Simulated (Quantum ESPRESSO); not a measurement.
**Carriers in NaLaTe2 (invented, started as CuAu-ordered zincblende)**

How do electrons and holes move in NaLaTe2 (invented, started as CuAu-ordered zincblende)? Find the band edges, their curvature and the transport coefficients against doping.

Method: DFT PBEsol, scalar-relativistic, plane waves, GBRV ultrasoft pseudopotentials, in Quantum ESPRESSO 7.5.

## 1. The starting structure

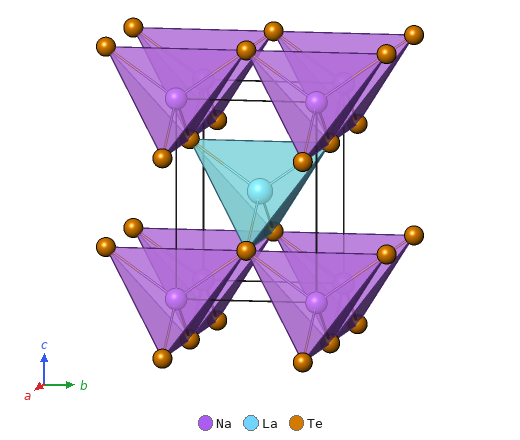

The starting structure, seen slightly off an axis (sodium purple, lanthanum blue, tellurium orange). Some periodic images of atoms are drawn too.

As a file:

```cif
data_structure
_symmetry_space_group_name_H-M 'P-4m2'
_symmetry_Int_Tables_number 115
_cell_length_a 5.3480
_cell_length_b 5.3480
_cell_length_c 7.5633
_cell_angle_alpha 90.000
_cell_angle_beta 90.000
_cell_angle_gamma 90.000
_cell_volume 216.32
loop_
_atom_site_label
_atom_site_type_symbol
_atom_site_symmetry_multiplicity
_atom_site_Wyckoff_symbol
_atom_site_fract_x
_atom_site_fract_y
_atom_site_fract_z
_atom_site_occupancy
Na1 Na 1 a 0.00000 0.00000 0.00000 1
La1 La 1 c 0.50000 0.50000 0.50000 1
Te1 Te 2 g 0.00000 0.50000 0.25000 1
```

## 2. A first look on a coarse mesh

A cheap first run: it tells metal from semiconductor and sets the mesh and the occupations of what follows.

probe.in

```
 &control
    calculation='scf',
    prefix='x',
    outdir='./tmp',
    pseudo_dir='./pseudo',
    tprnfor=.true.,
    tstress=.true.,
    verbosity='high',
 /
 &system
    ibrav=0,
    nat=4,
    ntyp=3,
    ecutwfc=45.0,
    ecutrho=270.0,
    occupations='smearing',
    smearing='gaussian',
    degauss=0.01,
 /
 &electrons
    conv_thr=1.0d-07,
    mixing_beta=0.7,
    electron_maxstep=100,
 /
ATOMIC_SPECIES
 Na     22.9898  Na.upf
 La    138.9055  La.upf
 Te    127.6000  Te.upf
CELL_PARAMETERS angstrom
     5.348050000    0.000000000    0.000000000
     0.000000000    5.348050000    0.000000000
     0.000000000    0.000000000    7.563290000
ATOMIC_POSITIONS crystal
 Na     0.000000000   0.000000000   0.000000000
 La     0.500000000   0.500000000   0.500000000
 Te     0.000000000   0.500000000   0.250000000
 Te     0.500000000   0.000000000   0.750000000
K_POINTS automatic
 4 4 4 0 0 0
```

Started as:

```
OMP_NUM_THREADS=1 mpirun -n 4 pw.x -nk 4 -in probe.in > probe.out
```

The program printed:

```text
Program PWSCF v.7.5

     This program is part of the open-source Quantum ESPRESSO suite
     for quantum simulation of materials; please cite
         "P. Giannozzi et al., J. Phys.:Condens. Matter 21 395502 (2009);
         "P. Giannozzi et al., J. Phys.:Condens. Matter 29 465901 (2017);
         "P. Giannozzi et al., J. Chem. Phys. 152 154105 (2020);
     in publications or presentations arising from this work. More details at

     Message from routine setup:
     using ibrav=0 with symmetry is DISCOURAGED, use correct ibrav instead

     G-vector sticks info
     --------------------
     sticks:   dense  smooth     PW     G-vecs:    dense   smooth      PW
     Sum        2209    1465    421               109507    59589    9213

     Using Slab Decomposition

     bravais-lattice index     =            0
     lattice parameter (alat)  =      10.1063  a.u.
     unit-cell volume          =    1459.8165 (a.u.)^3
     number of atoms/cell      =            4
     number of atomic types    =            3
     number of electrons       =        32.00
     number of Kohn-Sham states=           20
     kinetic-energy cutoff     =      45.0000  Ry
     charge density cutoff     =     270.0000  Ry
     scf convergence threshold =      1.0E-07
     mixing beta               =       0.7000
     number of iterations used =            8  plain     mixing
     Exchange-correlation= SLA  PW   PSX  PSC
                           (   1   4  10   8   0   0   0)

     celldm(1)=  10.106350  celldm(2)=   0.000000  celldm(3)=   0.000000
     celldm(4)=   0.000000  celldm(5)=   0.000000  celldm(6)=   0.000000

     crystal axes: (cart. coord. in units of alat)
               a(1) = (   1.000000   0.000000   0.000000 )
               a(2) = (   0.000000   1.000000   0.000000 )
               a(3) = (   0.000000   0.000000   1.414215 )

     reciprocal axes: (cart. coord. in units 2 pi/alat)
               b(1) = (  1.000000  0.000000  0.000000 )
               b(2) = (  0.000000  1.000000  0.000000 )
               b(3) = (  0.000000  0.000000  0.707106 )

     PseudoPot. # 1 for Na read from file:
     ./pseudo/Na.upf
     Pseudo is Ultrasoft, Zval =  9.0
     Using radial grid of  819 points,  5 beta functions with:
                l(1) =   0
                l(2) =   0
                l(3) =   1
                l(4) =   1
                l(5) =   2
     Q(r) pseudized with  8 coefficients,  rinner =    1.250   1.250   1.250
                                                       1.250   1.250

     PseudoPot. # 2 for La read from file:
     ./pseudo/La.upf
     Pseudo is Ultrasoft + core correction, Zval = 11.0
     Using radial grid of  995 points,  8 beta functions with:
                l(1) =   0
                l(2) =   0
                l(3) =   1
                l(4) =   1
                l(5) =   2
                l(6) =   2
                l(7) =   3
                l(8) =   3
     Q(r) pseudized with  8 coefficients,  rinner =    1.700   1.700   1.700
                                                       1.700   1.700   1.700
                                                       1.700

     PseudoPot. # 3 for Te read from file:
     ./pseudo/Te.upf
     Pseudo is Ultrasoft + core correction, Zval =  6.0
     Using radial grid of  891 points,  5 beta functions with:
                l(1) =   0
                l(2) =   0
                l(3) =   1
                l(4) =   1
                l(5) =   2
     Q(r) pseudized with  6 coefficients,  rinner =    1.800   1.800   1.800
                                                       1.800   1.800

     atomic species   valence    mass     pseudopotential
     Na                9.00    22.98980     Na( 1.00)
     La               11.00   138.90550     La( 1.00)
     Te                6.00   127.60000     Te( 1.00)

      8 Sym. Ops. (no inversion) found

                                    s                        frac. trans.

      isym =  1     identity

 cryst.   s( 1) = (     1          0          0      )
                  (     0          1          0      )
                  (     0          0          1      )

 cart.    s( 1) = (  1.0000000  0.0000000  0.0000000 )
                  (  0.0000000  1.0000000  0.0000000 )
                  (  0.0000000  0.0000000  1.0000000 )

      isym =  2     180 deg rotation - cart. axis [0,0,1]

 cryst.   s( 2) = (    -1          0          0      )
                  (     0         -1          0      )
                  (     0          0          1      )

 cart.    s( 2) = ( -1.0000000  0.0000000  0.0000000 )
                  (  0.0000000 -1.0000000  0.0000000 )
                  (  0.0000000  0.0000000  1.0000000 )

      isym =  3     180 deg rotation - cart. axis [1,1,0]

 cryst.   s( 3) = (     0          1          0      )
                  (     1          0          0      )
                  (     0          0         -1      )

 cart.    s( 3) = (  0.0000000  1.0000000  0.0000000 )
                  (  1.0000000  0.0000000  0.0000000 )
                  (  0.0000000  0.0000000 -1.0000000 )

      isym =  4     180 deg rotation - cart. axis [1,-1,0]

 cryst.   s( 4) = (     0         -1          0      )
                  (    -1          0          0      )
                  (     0          0         -1      )

 cart.    s( 4) = (  0.0000000 -1.0000000  0.0000000 )
                  ( -1.0000000  0.0000000  0.0000000 )
                  (  0.0000000  0.0000000 -1.0000000 )

      isym =  5     inv. 180 deg rotation - cart. axis [0,1,0]

 cryst.   s( 5) = (     1          0          0      )
[...]
cart.    s( 5) = (  1.0000000  0.0000000  0.0000000 )
[...]
isym =  6     inv. 180 deg rotation - cart. axis [1,0,0]

 cryst.   s( 6) = (    -1          0          0      )
[...]
cart.    s( 6) = ( -1.0000000  0.0000000  0.0000000 )
[...]
isym =  7     inv.  90 deg rotation - cart. axis [0,0,-1]

 cryst.   s( 7) = (     0          1          0      )
                  (    -1          0          0      )
                  (     0          0         -1      )

 cart.    s( 7) = (  0.0000000 -1.0000000  0.0000000 )
                  (  1.0000000  0.0000000  0.0000000 )
                  (  0.0000000  0.0000000 -1.0000000 )

      isym =  8     inv.  90 deg rotation - cart. axis [0,0,1]

 cryst.   s( 8) = (     0         -1          0      )
                  (     1          0          0      )
                  (     0          0         -1      )

 cart.    s( 8) = (  0.0000000  1.0000000  0.0000000 )
[...]
k = 0.0000-0.5000 0.1768 (  7434 PWs)   bands (ev):

[...]
3.4128   3.4137   3.4472   3.4664

     occupation numbers
[...]
0.0000   0.0000   0.0000   0.0000

          k = 0.0000-0.5000-0.3536 (  7500 PWs)   bands (ev):

[...]
occupation numbers
[...]
k = 0.2500 0.2500 0.0000 (  7431 PWs)   bands (ev):

[...]
occupation numbers
[...]
k = 0.2500 0.2500 0.1768 (  7464 PWs)   bands (ev):

[...]
occupation numbers
[...]
k = 0.2500 0.2500-0.3536 (  7466 PWs)   bands (ev):

[...]
occupation numbers
[...]
k = 0.2500-0.5000 0.0000 (  7472 PWs)   bands (ev):

[...]
occupation numbers
[...]
k = 0.2500-0.5000 0.1768 (  7434 PWs)   bands (ev):

[...]
occupation numbers
[...]
k = 0.2500-0.5000-0.3536 (  7404 PWs)   bands (ev):

[...]
3.4155   3.4311   3.4548   3.4764

     occupation numbers
[...]
0.0000   0.0000   0.0000   0.0000

          k =-0.5000-0.5000 0.0000 (  7384 PWs)   bands (ev):

[...]
3.4226   3.4231   3.4533   3.4549

     occupation numbers
[...]
0.0000   0.0000   0.0000   0.0000

          k =-0.5000-0.5000 0.1768 (  7464 PWs)   bands (ev):

   -49.5719 -31.4858 -21.6535 -21.6535 -21.6469 -15.0708 -15.0566 -15.0566
    -7.4896  -7.4896   0.0186   0.1893   0.7340   0.8910   0.9728   0.9728
     3.4204   3.4225   3.4345   3.4885

     occupation numbers
     1.0000   1.0000   1.0000   1.0000   1.0000   1.0000   1.0000   1.0000
     1.0000   1.0000   1.0000   1.0000   1.0000   1.0000   1.0000   1.0000
     0.0000   0.0000   0.0000   0.0000

          k =-0.5000-0.5000-0.3536 (  7408 PWs)   bands (ev):

   -49.5719 -31.4858 -21.6535 -21.6535 -21.6469 -15.0709 -15.0566 -15.0566
    -7.4899  -7.4899   0.1587   0.3949   0.5750   0.6071   0.9708   0.9708
     3.4229   3.4234   3.4271   3.5001

     occupation numbers
     1.0000   1.0000   1.0000   1.0000   1.0000   1.0000   1.0000   1.0000
     1.0000   1.0000   1.0000   1.0000   1.0000   1.0000   1.0000   1.0000
     0.0000   0.0000   0.0000   0.0000

     the Fermi energy is     2.2454 ev

!    total energy              =    -250.49204267 Ry
     estimated scf accuracy    <       0.00000005 Ry
     smearing contrib. (-TS)   =      -0.00000000 Ry
     internal energy E=F+TS    =    -250.49204267 Ry

     The total energy is F=E-TS. E is the sum of the following terms:
     one-electron contribution =    -127.82300320 Ry
     hartree contribution      =      69.78910739 Ry
     xc contribution           =     -91.42245650 Ry
     ewald contribution        =    -101.03569035 Ry

     convergence has been achieved in  10 iterations

     negative rho (up, down):  5.761E-02 0.000E+00

     Forces acting on atoms (cartesian axes, Ry/au):

     atom    1 type  1   force =     0.00000000    0.00000000    0.00000000
     atom    2 type  2   force =     0.00000000    0.00000000    0.00000000
     atom    3 type  3   force =     0.00000000    0.00000000    0.02911801
     atom    4 type  3   force =     0.00000000    0.00000000   -0.02911801
     The non-local contrib.  to forces
     atom    1 type  1   force =     0.00000000    0.00000000    0.00000000
     atom    2 type  2   force =     0.00000000    0.00000000    0.00000000
     atom    3 type  3   force =     0.00000000    0.00000000   -0.02182648
     atom    4 type  3   force =     0.00000000    0.00000000    0.02182648
     The ionic contribution  to forces
     atom    1 type  1   force =     0.00000000    0.00000000    0.00000000
     atom    2 type  2   force =    -0.00000000   -0.00000000    0.00000000
     atom    3 type  3   force =    -0.00000000   -0.00000000   -0.55422431
     atom    4 type  3   force =    -0.00000000   -0.00000000    0.55422431
     The local contribution  to forces
     atom    1 type  1   force =    -0.00000000    0.00000000    0.00000000
     atom    2 type  2   force =     0.00000000    0.00000000    0.00000000
     atom    3 type  3   force =    -0.00000000    0.00000000    0.60992228
     atom    4 type  3   force =    -0.00000000   -0.00000000   -0.60992228
     The core correction contribution to forces
[...]
The Hubbard contrib.    to forces
     atom    1 type  1   force =     0.00000000    0.00000000    0.00000000
     atom    2 type  2   force =     0.00000000    0.00000000    0.00000000
     atom    3 type  3   force =     0.00000000    0.00000000    0.00000000
     atom    4 type  3   force =     0.00000000    0.00000000    0.00000000
     The SCF correction term to forces
     atom    1 type  1   force =     0.00000000   -0.00000000    0.00000000
     atom    2 type  2   force =    -0.00000000    0.00000000   -0.00000000
     atom    3 type  3   force =    -0.00000000    0.00000000    0.00019211
     atom    4 type  3   force =    -0.00000000    0.00000000   -0.00019211

     Total force =     0.041179     Total SCF correction =     0.000272

     Computing stress (Cartesian axis) and pressure

     negative rho (up, down):  5.761E-02 0.000E+00
          total   stress  (Ry/bohr**3)                   (kbar)     P=      -34.74
  -0.00023874  -0.00000000   0.00000000          -35.12       -0.00        0.00
  -0.00000000  -0.00023874   0.00000000           -0.00      -35.12        0.00
   0.00000000   0.00000000  -0.00023094            0.00        0.00      -33.97

     kinetic stress (kbar)   2965.23      0.00      0.00
                                0.00   2965.23      0.00
                                0.00      0.00   2957.07

     local   stress (kbar)   5059.74      0.00      0.00
                                0.00   5059.74      0.00
                                0.00      0.00   5115.45

     nonloc. stress (kbar)  -5671.57      0.00      0.00
                                0.00  -5671.57      0.00
                                0.00      0.00  -5668.15

     hartree stress (kbar)   2347.57     -0.00      0.00
                               -0.00   2347.57     -0.00
                                0.00     -0.00   2337.49

     exc-cor stress (kbar)   4986.78      0.00     -0.00
                                0.00   4986.78     -0.00
                               -0.00     -0.00   4986.58

     corecor stress (kbar)  -6342.34     -0.00      0.00
                               -0.00  -6342.34      0.00
                                0.00      0.00  -6342.12

     ewald   stress (kbar)  -3380.52      0.00      0.00
                                0.00  -3380.52      0.00
                                0.00      0.00  -3420.29

     hubbard stress (kbar)      0.00      0.00      0.00
                                0.00      0.00      0.00
[...]
DFT-D   stress (kbar)      0.00      0.00      0.00
[...]
XDM     stress (kbar)      0.00      0.00      0.00
[...]
dft-nl  stress (kbar)      0.00      0.00      0.00
                                0.00      0.00      0.00
                                0.00      0.00      0.00

     TS-vdW  stress (kbar)      0.00      0.00      0.00
                                0.00      0.00      0.00
                                0.00      0.00      0.00

     MDB     stress (kbar)      0.00      0.00      0.00
                                0.00      0.00      0.00
                                0.00      0.00      0.00

     3D-RISM stress (kbar)      0.00      0.00      0.00
                                0.00      0.00      0.00
                                0.00      0.00      0.00

     Writing all to output data dir ./tmp/x.save/ :
     XML data file, charge density, pseudopotentials, collected wavefunctions

   JOB DONE.
```

Run time: 25 s. Hardware: 4 MPI ranks of Arm Neoverse V2, shared host; peak memory 0.37 GiB.

A gap read on the k-mesh alone can miss the band edges.

Numbers from this step:

* free energy: -3408.1179 eV
* energy per atom: -852.0295 eV
* volume per atom: 54.08 Å³
* pressure: -3.474 GPa
* gap on the ground-state mesh: 1.875 eV

Force by atom:

```
atom  x (eV/Å)  y (eV/Å)  z (eV/Å)   size
 Na1     0.000     0.000     0.000  0.000
 La2     0.000     0.000     0.000  0.000
 Te3     0.000     0.000     0.749  0.749
 Te4     0.000     0.000    -0.749  0.749
```

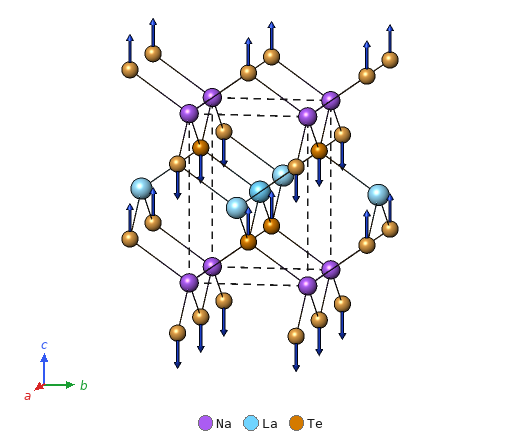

Force as arrows, the longest 0.749 eV/Å. Some periodic images of atoms are drawn too.

The cell starts stretched (-3.5 GPa), and the mesh shows a gap of 1.87 eV.

(Continued in part 2 of 7.)

[Launcher and loader lines and one remark on files are left out of these logs.]

[Logs are printed without paths, hosts, clocks, repeated set-up lines and the standing remarks that a program may print on its own settings, such as how far it seeks lower states.]

[Hosts, paths, dates, database ids (printed as entryN), source tags and the programs' standing remarks are cut or masked in the printed files.]
